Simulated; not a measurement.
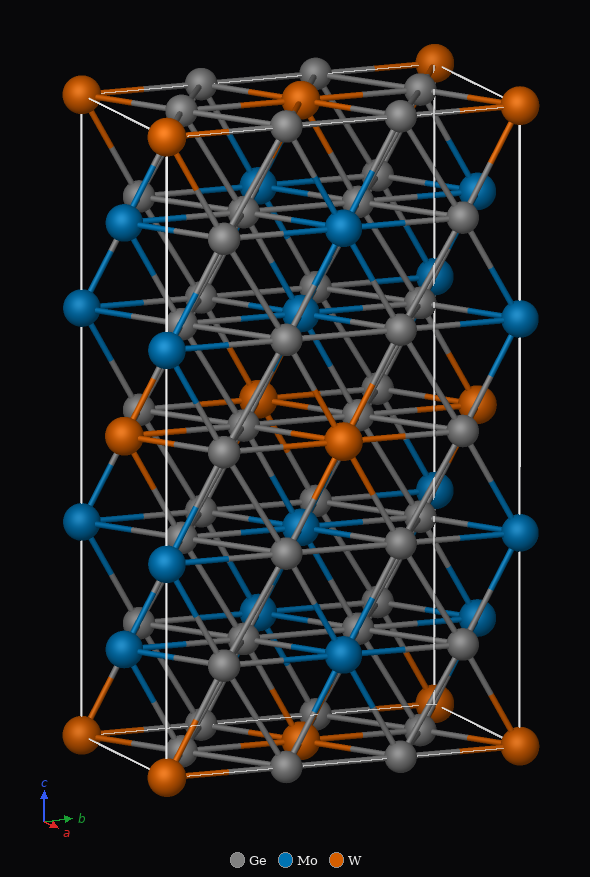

Ball-and-stick drawing of the structure, looking slightly off an axis. The frame is the conventional unit cell; atoms at its boundary are shown with their periodic copies.

Ge6Mo2W, space group Fmmm (No. 69), a = 4.721 Å, b = 8.287 Å, c = 14.166 Å, α = 90.00°, β = 90.00°, γ = 90.00°. Provenance: a structure type filled with these elements by a generator (whether the compound takes this form wasn't checked). Earlier steps of the study, as a rule a relaxation of our own, may have changed the cell and positions, so they can lie some per cent off the listed ones. An electronic-structure calculation with the program was run on it.

This one geometry was computed with an electronic-structure code (DFT, plane waves, PAW) at three levels of theory: LDA, PBE and r2SCAN.

Which level gives the highest pressure at this volume, and what does that say about its equilibrium volume?

Highest: PBE (0.0 GPa), which points to the largest equilibrium volume. Lowest, with the smallest volume: LDA (-9.5 GPa). Levels within 0.5 GPa of each other can't be told apart.

How does the band gap change with the level of theory?

All levels give a metal.

Collect the results in a table.

| level | cutoff (eV) | k-mesh of the run's cell | gap (eV) | pressure (GPa) |
| --- | --- | --- | --- | --- |
| LDA | 420 | 10×10×10 | metal | -9.5 |
| PBE | 420 | 10×10×10 | metal | 0.0 |
| r2SCAN | 500 | 10×10×10 | metal | -4.1 |

Gaps are taken on the k-mesh, the band path or extra points of each run.

Wall-clock times with 9 atoms in the input: PBE single point, 1.9 min; LDA single point, 2 min; r2SCAN single point, 3.4 min. They ran on 4 threads of Arm Neoverse V2. Launch command: `dft run input.yaml --threads 4 --pin off --max-ram 8192MiB --backend cpu --events-out ev --progress --plain --runs-dir out`. This isn't a like-for-like benchmark. The hosts were shared, so the times are rough. The program was a development build.
